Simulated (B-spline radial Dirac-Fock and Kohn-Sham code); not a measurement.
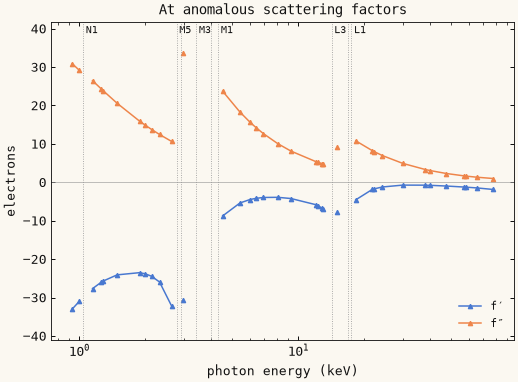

Anomalous X-ray scattering factors f′ and f″ against photon energy at the marked points (none within 2.5 % of an edge; lines break at edges), with edges marked. System: atomic At. Method: a dispersion relation over the photoeffect in a Dirac–Hartree–Slater potential, tabulated edges, no fine structure (computed with a B-spline radial atomic code).

What are f′ and f″ at Cr Kα?

f′ = −5.38 and f″ = 18.3 electrons at 5.415 keV.

What are f′ and f″ at Cu Kα?

f′ = −3.91 and f″ = 10.1 electrons at 8.048 keV.
